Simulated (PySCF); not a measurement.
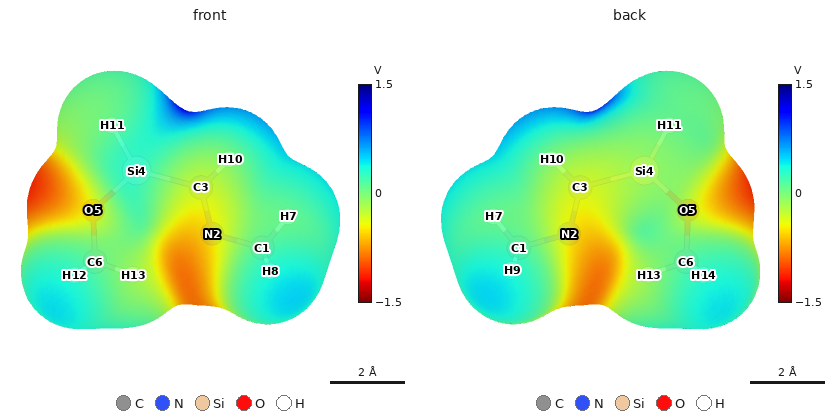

*C3H8NOSi (SMILES C/N=C/[SiH]OC) (doublet). The molecular electrostatic potential painted on the density surface at 0.001 e/bohr³, seen from the front and from behind; the colour scale runs from red (negative) to blue (positive).*

Geometry: GFN2-xTB.

Computed with PySCF, UKS B3LYP, pcH-1 on C H N O Si, non-relativistic, mean-field spin-orbit, GIAO.

```xyz
14

C     2.2388   -0.9002   -0.3931
N     0.9539   -0.3409   -0.1270
C     0.8731    0.7381    0.5893
Si   -0.7615    1.5135    0.7906
O    -2.1240    0.7805    0.3290
C    -2.3125   -0.3542   -0.4710
H     3.0645   -0.3482    0.0810
H     2.2524   -1.9352   -0.0417
H     2.3992   -0.9196   -1.4749
H     1.7764    1.2368    0.9687
H    -1.2366    2.4695    1.7560
H    -2.9991   -1.0265    0.0475
H    -1.3665   -0.8630   -0.6554
H    -2.7586   -0.0510   -1.4211
```

Describe the electrostatic potential map.

Answer. The most negative region (about −1.1 V) lies over O5, the most positive (about +1.0 V) over Si4. O5 is a likely acceptor of a hydrogen bond.

Timing: the PySCF run behind this (14 atoms in its input) took 53 s on one thread of Arm Neoverse V2, with a peak memory of 0.91 GiB. The host was shared with other jobs.
